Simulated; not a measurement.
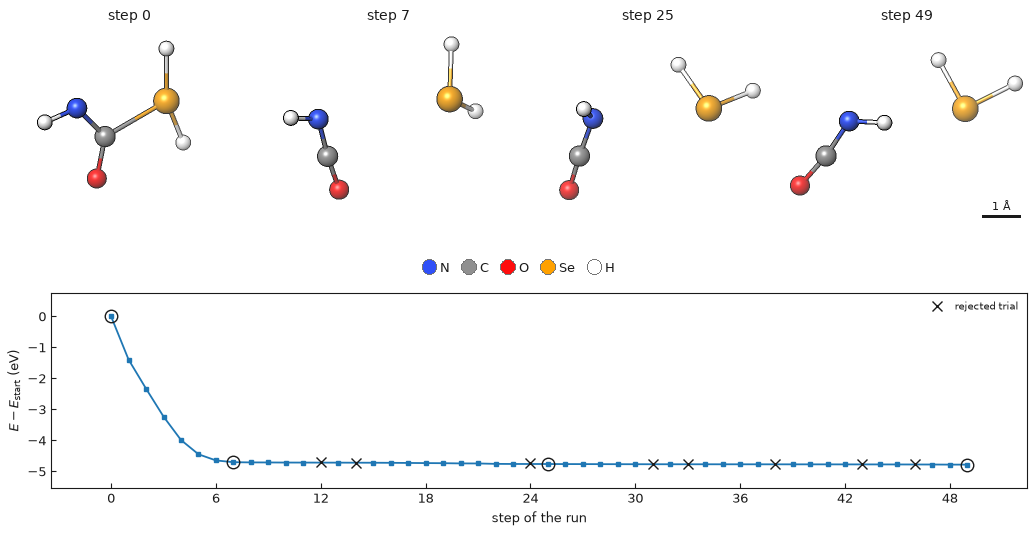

Frames of a relaxation of CH3NOSe, marked on the history of the run. The picture is a ball-and-stick view, seen at a tilt.

The run was meant to prepare an end point of a later path (hydrogen shift) calculation, from a guessed geometry; whether the relaxed structure still is that end point isn't judged here.

Level of theory: RKS B3LYP-D4/def2-SVP.

The input:
```yaml
crystal:
  periodic: [false, false, false]
  atoms:
    - { symbol: "N", position_ang: [-0.72818, 0.66924, 0.62557] }
    - { symbol: C, position_ang: [0.25028, -0.1562, 0.24443] }
    - { symbol: O, position_ang: [1.07534, -0.68135, 0.92712] }
    - { symbol: Se, position_ang: [0.22214, -0.47599, -1.70118] }
    - { symbol: H, position_ang: [-0.93297, 0.33563, -2.29099] }
    - { symbol: H, position_ang: [-0.80929, 0.92612, 1.59697] }
    - { symbol: H, position_ang: [1.35135, -1.35945, -1.65069] }
basis:
  gaussian: { orbitals: def2-SVP }
hamiltonian:
  xc: b3lyp
  dispersion: d4
relax:
  f_tol: 0.02
  max_steps: 50
```

Command:
```bash
dft run input.yaml --threads 2 --pin off --max-ram 3072MiB --backend cpu --events-out ev --progress --plain --runs-dir out
```

Q: What happens along the run?

A: The relaxation stopped without meeting its thresholds, so the last structure isn't shown to be converged. It used up its limit of 50 steps. After 41 accepted moves (49 points after the start) the energy has fallen by 4.779 eV. Largest force component: 5.2 eV/Å at the start, 0.44 eV/Å at the end. The line search rejected the trial steps at points 12, 14, 24, 31, 33, 38, 43, 46 of the run, counted from 0. The forces were under the threshold at step 34 (counted from 0), but the run went on from there. The atom that moves furthest after the best rigid fit is H7 (2.27 Å). By element the largest moves are H 2.27 Å, O 1.96 Å, C 1.58 Å, Se 0.62 Å, N 0.38 Å. Near-neighbour distances that change, for instance: O3–Se4 2.771 → 4.842 Å, C2–Se4 1.972 → 3.995 Å, N1–Se4 2.762 → 3.392 Å, N1–C2 1.336 → 1.215 Å. Bonds break: C2–Se4 (1.97 → 4.00 Å). Bond angles that change, for instance: H5–Se4–H7 159.1° → 92.0°, N1–C2–O3 128.0° → 172.5°, C2–N1–H6 119.4° → 126.6°. The run took 46 s on 2 threads of AMD EPYC 9R45 96-Core Processor (Zen 5), with other jobs on the host, peak memory 0.21 GiB. From step 0 to 7: H7 moves most (1.24 Å), energy −4.700 eV. From step 7 to 25: H5 moves most (1.06 Å), energy −0.059 eV. From step 25 to 49: H6 moves most (1.15 Å), energy −0.019 eV.

```csv
step,"E − E(0), eV","largest force component, eV/Å",note
0,0.0000,5.1966,
1,-1.3917,5.1357,
2,-2.3291,3.8385,
3,-3.2288,3.2383,
4,-3.9847,2.4994,
5,-4.4449,1.4142,
6,-4.6433,0.7218,
7,-4.7003,0.7899,
8,-4.7071,0.3526,
9,-4.7088,0.2645,
10,-4.7119,0.1107,
12,-4.7073,0.4024,rejected
14,-4.7114,0.4162,rejected
16,-4.7205,0.1244,
18,-4.7292,0.2491,
20,-4.7398,0.2518,
22,-4.7545,0.2342,
24,-4.7385,0.9832,rejected
26,-4.7611,0.1672,
28,-4.7632,0.1601,
31,-4.7649,0.3000,rejected
33,-4.7655,0.4880,rejected
35,-4.7677,0.1304,
37,-4.7686,0.1384,
39,-4.7694,0.0313,
41,-4.7703,0.1303,
43,-4.7697,0.3105,rejected
45,-4.7732,0.2504,
47,-4.7753,0.0574,
49,-4.7787,0.4364,
```
